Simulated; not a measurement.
The calculation's input:

```
crystal:
  periodic: [false, false, false]
  atoms:
    - {symbol: C, position_ang: [0.562702, 0.933270, 0.995072]}
    - {symbol: C, position_ang: [-0.102235, 0.010919, 0.289018]}
    - {symbol: Se, position_ang: [-1.514732, -0.993449, 1.073486]}
    - {symbol: B, position_ang: [0.315326, -0.209378, -1.180471]}
    - {symbol: F, position_ang: [-0.296632, -1.104373, -1.940101]}
    - {symbol: H, position_ang: [0.351170, 1.167919, 2.034063]}
    - {symbol: H, position_ang: [1.364005, 1.491497, 0.521874]}
    - {symbol: H, position_ang: [-1.796815, -1.768244, -0.139060]}
    - {symbol: H, position_ang: [1.205512, 0.425538, -1.670880]}
basis:
  gaussian: {orbitals: def2-TZVPP}
hamiltonian: {xc: pbe0, dispersion: d4}
output: {orbitals: {seedname: orbitals}}
```

Launched as:

```sh
dft run in.yaml --threads 4 --pin off --events-out ev --progress --plain --max-ram 10444MiB
```

Geometry: PBE0-D4/def2-TZVP.

Method: RKS PBE0-D4/def2-TZVPP.

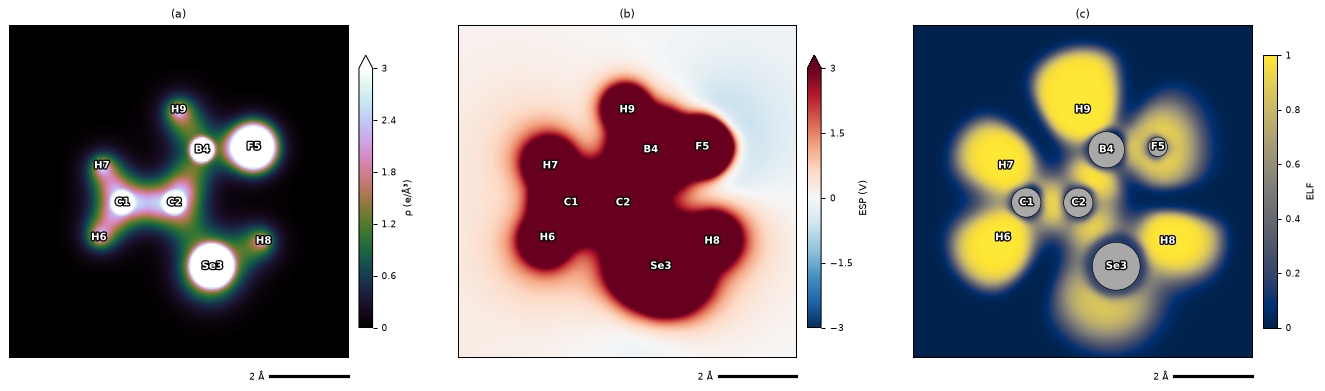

C2H4BFSe. (a) total electron density; (b) molecular electrostatic potential; (c) ELF on the molecular plane. Grey discs cover the atomic cores in the ELF map.

Read the bonding off the picture.

Answer.
- The section cuts through C, Se, B, F and H sites.
- B–F (1.32 Å): ρ is about 2.2 e/Å³ halfway; the ELF peaks at about 0.85 between the atoms; a polar covalent bond.
- C–C (1.34 Å): ρ is about 2.3 e/Å³ halfway; the ELF peaks at about 0.95 between the atoms: a multiple bond.
- C–B (1.54 Å): ρ is about 1.5 e/Å³ halfway; the ELF peaks at about 1 between the atoms; a shared electron pair.
- C–Se (1.90 Å): the density is about 1.1 e/Å³ at the midpoint; the ELF peaks at about 0.90 between the atoms: a covalent bond.
- C–H (1.09 Å): ρ at the midpoint is about 2.1 e/Å³; the ELF climbs to about 1 towards the hydrogen, as it does in any bond to H (a covalent bond by its length).
- The ELF also peaks beside Se3 and F5, away from the bonds: lone-pair regions.
- Outside the dense part of the molecule the potential is most negative (−0.7 V) near F5.

The PBE0-D4/def2-TZVPP single point behind this (9 atoms in its input) took 3 s of wall time on 4 threads of Arm Neoverse V1. The host was shared, and the program was a development build.
